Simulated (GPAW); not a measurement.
# Collinear magnetic orders of Fe3 on Ta4 110 with GPAW, part 2 of 2

Does Fe3 on Ta4 110 prefer parallel or opposed moments, or none?

GPAW 26.7.0; PBE; plane waves with GPAW's PAW setups, scalar-relativistic.

So far. Step 2 (Start 1: ferro +++): After 56 cycles the largest moment stands at 2.80 μB.

## 3. Run 2 (ferri ++-)

Another pattern of signs weighs the neighbour shells otherwise.

order2.py reads:

```python
import json
import numpy as np
from ase import Atoms
from ase.parallel import paropen, parprint
from gpaw import GPAW

atoms = Atoms(['Ta', 'Ta', 'Ta', 'Ta', 'Fe', 'Fe', 'Fe'],
    cell=[[1.6515, -2.335574, 0.0],
         [1.6515, 2.335574, 0.0],
         [0.0, 0.0, 23.990563]],
    scaled_positions=[[0.0, 0.0, 0.250098],
         [0.5, 0.5, 0.347357],
         [0.0, 0.0, 0.444616],
         [0.5, 0.5, 0.541875],
         [0.0, 0.0, 0.622384],
         [0.5, 0.5, 0.686143],
         [0.0, 0.0, 0.749902]],
    pbc=True,
    magmoms=[0.0, 0.0, 0.0, 0.0, 2.6, 2.6, -2.6])
atoms.calc = GPAW(mode={'name': 'pw', 'ecut': 450},
    xc='PBE',
    kpts={'size': (18, 18, 1), 'gamma': True},
    occupations={'name': 'fermi-dirac', 'width': 0.05},
    convergence={'density': 1e-05, 'energy': 1e-05},
    maxiter=200,
    mixer={'name': 'pulay', 'beta': 0.03, 'nmaxold': 8, 'weight': 100},
    symmetry={'tolerance': 1e-4},
    txt='order2.txt')
e = atoms.get_potential_energy(force_consistent=True)
res = {'free_energy': e, 'energy_sigma0': atoms.get_potential_energy(), 'fermi_energy': atoms.calc.get_fermi_level()}
res['moments'] = atoms.get_magnetic_moments().tolist()
res['total'] = atoms.get_magnetic_moment()
parprint('site moments (muB):', np.round(res['moments'], 3))
parprint(f"total moment: {res['total']:.3f} muB")
parprint(f'free energy: {e:.6f} eV')
atoms.calc.write('order2.gpw')
with paropen('results.json', 'w') as f:
    json.dump(res, f)
```

Started as:

```sh
OMP_NUM_THREADS=1 mpirun -n 4 gpaw python order2.py > order2.log
```

Numbers of over 12 decimals in the logs are rounded to 6 here.

Output:

```text
site moments (muB): [-0.01  -0.    -0.021 -0.122  2.04   1.951 -2.583]
total moment: 1.038 muB
free energy: -62.860359 eV

--- order2.txt ---
Input parameters:
  mode=PW(ecut=450),
  convergence={'density': 1e-05, 'energy': 1e-05},
  kpts=MonkhorstPack(size=(18, 18, 1), gamma=True),
  maxiter=200,
  mixer=Pulay(name='pulay', nmaxold=8, beta=0.03, weight=100, sigma=0.015, g_ss=None),
  occupations=Occupations(name='fermi-dirac', width=0.05),
  symmetry=Symmetry(tolerance=0.0001),
  xc=XC(name='PBE')

Diagonalizing LCAO Hamiltonian
Converting LCAO to pw mode

       Fe
           Fe

       Fe

           Ta

       Ta

           Ta

       Ta

Atoms  # Å, Bohr magnetons
|   | symbol |        x |        y |         z |    initial magnetic moments |
|---|--------|----------|----------|-----------|-----------------------------|
| 0 |     Ta | 0.000000 | 0.000000 |  5.999992 | ( 0.0000,  0.0000,  0.0000) |
| 1 |     Ta | 1.651500 | 0.000000 |  8.333290 | ( 0.0000,  0.0000,  0.0000) |
| 2 |     Ta | 0.000000 | 0.000000 | 10.666588 | ( 0.0000,  0.0000,  0.0000) |
| 3 |     Ta | 1.651500 | 0.000000 | 12.999886 | ( 0.0000,  0.0000,  0.0000) |
| 4 |     Fe | 0.000000 | 0.000000 | 14.931343 | ( 0.0000,  0.0000,  2.6000) |
| 5 |     Fe | 1.651500 | 0.000000 | 16.460957 | ( 0.0000,  0.0000,  2.6000) |
| 6 |     Fe | 0.000000 | 0.000000 | 17.990571 | ( 0.0000,  0.0000, -2.6000) |

Unit cell  # Å
| periodic |        x |         y |         z |   lengths |     angles |
|----------|----------|-----------|-----------|-----------|------------|
|      yes | 1.651500 | -2.335574 |  0.000000 |  2.860482 |  90.000000 |
|      yes | 1.651500 |  2.335574 |  0.000000 |  2.860482 |  90.000000 |
|      yes | 0.000000 |  0.000000 | 23.990563 | 23.990563 | 109.471228 |

Number of symmetries: 4

BZ-sampling:
  Number of BZ points: 324
  Number of IBZ points: 91

  Monkhorst-Pack size: [18, 18, 1]
  Monkhorst-Pack shift: [0.027778, 0.027778, 0.0]

Plane wave coefficients: 4062
Cutoff: 450.000000 eV

Spin-components: 2 (collinear spins)
Bands:           52
Projectors:      42
Spin-degeneracy: 1
Datatype:        complex128

Parallelization:
  kpt:    4
  domain: 1
  band:   1

Density:
  Valence electrons: 76.0
  Components: 2
  Grid points: [ 14  14 120]
  Charge: 0.0  # |e|

Potential:
  Grid points: [ 14  14 120]

[... setups left out ...]
Reference energy: -1800548.129403  # eV

eigensolver:
  PPCG
  Converge bands: occupied
  niter=2

density mixing:
  Pulay-Mixer
  Linear mixing parameters: 0.03
  Old densities: 8
  Fourier metric: weight=100, sigma=0.015

occupation numbers:
  Fermi-Dirac:
    width: 0.0500  # eV

poisson solver:
  ecut: 3600.000000  # eV

xc functional:
  name: PBE with 2 nearest neighbor stencil

convergence criteria:
- Maximum integral of absolute [dens]ity change: 1e-05 electrons / valence electron
- Maximum [total energy] change in last 3 cyles: 1e-05 eV / valence electron
- Maximum integral of absolute [eigenst]ate change: 4e-08 eV^2 / valence electron
maximum number of iterations: 200

SCF iterations
|iter     |      energy | eigst |  dens |  magmom |
|---------|-------------|-------|-------|---------|
|iter:   1|       0s |  -65.877507 | +0.23 |       |  +2.6046|
|iter:   2|       9s |  -73.828847 | -0.58 | -0.92 |  +2.5398|
|iter:   3|      18s |  -64.186296 | -1.26 | -0.76 |  +2.5256|
|iter:   4|      27s |  -63.634699 | -2.08 | -1.03 |  +2.5188|
|iter:   5|      36s |  -63.334202 | -1.97 | -1.14 |  +2.4586|
|iter:   6|      45s |  -63.217897 | -2.41 | -1.16 |  +2.4175|
|iter:   7|      54s |  -62.930106 | -2.37 | -1.17 |  +2.3572|
|iter:   8|      63s |  -62.810230 | -1.45 | -1.27 |  +2.1504|
|iter:   9|      71s |  -62.844961 | -2.07 | -1.38 |  +2.1569|
|iter:  10|      80s |  -62.737915 | -1.80 | -1.32 |  +1.9477|
[... 41 iterations left out ...]
|iter:  52|     434s |  -62.818898c| -8.02c| -4.56 |  +1.0382|
|iter:  53|     438s |  -62.818897c| -8.10c| -4.57 |  +1.0385|
|iter:  54|     443s |  -62.818894c| -7.73c| -4.61 |  +1.0383|
|iter:  55|     448s |  -62.818891c| -7.84c| -4.67 |  +1.0382|
|iter:  56|     452s |  -62.818891c| -8.09c| -4.68 |  +1.0383|
|iter:  57|     457s |  -62.818891c| -8.43c| -4.70 |  +1.0384|
|iter:  58|     461s |  -62.818890c| -8.38c| -4.75 |  +1.0381|
|iter:  59|     465s |  -62.818890c| -8.48c| -4.82 |  +1.0378|
|iter:  60|     470s |  -62.818889c| -8.59c| -4.96 |  +1.0376|
|iter:  61|     474s |  -62.818889c| -8.81c| -5.07c|  +1.0375|

Converged in 61 steps
Energy contributions relative to reference atoms: (reference = -1800548.129403)

Energy contributions:
  Kinetic:          50.264260
  Coulomb:         -48.850072
  Zero:             -0.594021
  External:          0.000000
  Xc:              -63.597586
  Entropy:          -0.082939
  Spinorbit:         0.000000
  ----------------------------
  Free energy:     -62.860359
  Extrapolated:    -62.818889

dipole moment: (-39.840347, 0.000000, 0.058290)  # |e|*Ang

Total magnetic moment: (0.000000, 0.000000, 1.037528)

Local magnetic moments
|        x |        y |         z |
|----------|----------|-----------|
| 0.000000 | 0.000000 | -0.010158 |  # Ta   0
| 0.000000 | 0.000000 | -0.000325 |  # Ta   1
| 0.000000 | 0.000000 | -0.021106 |  # Ta   2
| 0.000000 | 0.000000 | -0.122491 |  # Ta   3
| 0.000000 | 0.000000 |  2.039755 |  # Fe   4
| 0.000000 | 0.000000 |  1.951472 |  # Fe   5
| 0.000000 | 0.000000 | -2.583099 |  # Fe   6

Fermi level: 4.769
Eigenvalues  # (at kpt = [-0.000, -0.000, 0.000])
| band index |      eig [eV] | occ [0-1] |      eig [eV] | occ [0-1] |
|------------|---------------|-----------|---------------|-----------|
|          0 |       -62.607 |     1.000 |       -62.611 |     1.000 |
|        ... |               |           |               |           |
|         28 |         3.194 |     1.000 |         3.123 |     1.000 |
|         29 |         3.379 |     1.000 |         3.401 |     1.000 |
|         30 |         3.411 |     1.000 |         3.477 |     1.000 |
|         31 |         3.439 |     1.000 |         3.806 |     1.000 |
|         32 |         3.846 |     1.000 |         4.209 |     1.000 |
|         33 |         3.879 |     1.000 |         4.356 |     1.000 |
|         34 |         4.389 |     0.999 |         4.389 |     0.999 |
|         35 |         4.412 |     0.999 |         4.812 |     0.297 |
|         36 |         4.547 |     0.988 |         5.009 |     0.008 |
|         37 |         5.007 |     0.008 |         5.200 |     0.000 |
|         38 |         5.056 |     0.003 |         5.202 |     0.000 |
|         39 |         5.128 |     0.001 |         5.382 |     0.000 |
|         40 |         5.205 |     0.000 |         5.404 |     0.000 |
|         41 |         5.398 |     0.000 |         5.544 |     0.000 |
|         42 |         5.608 |     0.000 |         5.546 |     0.000 |
|         43 |         5.672 |     0.000 |         5.686 |     0.000 |
|        ... |               |           |               |           |
|         51 |         8.413 |     0.000 |         8.412 |     0.000 |

No gap
No difference between direct/indirect transitions
```

Elapsed: 8.2 min, on 4 MPI ranks of AMD EPYC 7B13 (Zen 3), shared host; peak memory 1.6 GiB; 33 min of CPU time.

Spin moment in the augmentation sphere by atom:

```csv
atom,spin moment in the augmentation sphere (μB)
Ta1,-0.01
Ta2,0.00
Ta3,-0.02
Ta4,-0.12
Fe5,2.04
Fe6,1.95
Fe7,-2.58
```

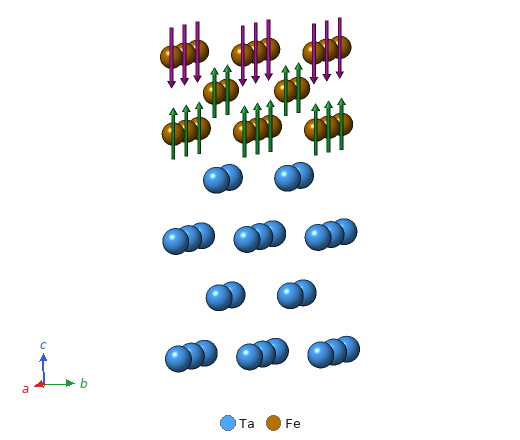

Spin moment in the augmentation sphere as arrows, the longest 2.58 μB. Up and down stand for the sign. Arrows give size and sign along the axis of quantisation, drawn up and down the page. The two directions have two colours. 2×2×1 cells are drawn. Some periodic images of atoms are drawn too.

Read from the output:

```yaml
magnetization: 1.038 μB
final_state: ferrimagnetic
```

It lies 157 meV a seeded atom over the first start, and its largest moment is 2.58 μB against 2.80 μB.

## 4. Energies of the orders

These are free energies at a smearing of 0.05 eV, so its entropy term is in the differences. They are divided by the number of seeded atoms, so that cells of unlike size compare.

Orders:

```csv
start,final state,typed order kept,energy over the lowest (meV a seeded atom),largest site moment (μB),net moment (μB a primitive cell),mesh matched,CPU time (s)
ferro +++,ferromagnetic,yes,0,2.804,6.968,yes,1875
ferri ++-,ferrimagnetic,yes,157,2.583,1.038,yes,1973
```

## 5. Summary of results

* lowest state found: ferromagnetic (typed ferro +++)
* largest site moment: 2.80 μB
* next state: ferrimagnetic, 157 meV a seeded atom higher

What this shows: The lowest state found is ferromagnetic, reached from the start ferro +++, with moments up to 2.80 μB. The next state costs 157 meV a seeded atom. This is the lowest of 2 finished starts, no proof of the ground state.

[Logs and program files are shortened in this print: banners, set-up blocks, solver, clock and traceback lines can be left out without a mark of their own.]

[Logs are printed without paths, hosts, clocks, repeated set-up lines and the standing remarks that a program may print on its own settings, such as how far it seeks lower states.]

[Hosts, paths, dates, database ids (printed as entryN), source tags and the programs' standing remarks are cut or masked in the printed files.]

[Where a cell is said to come from a database of computed structures, the database is the Materials Project.]
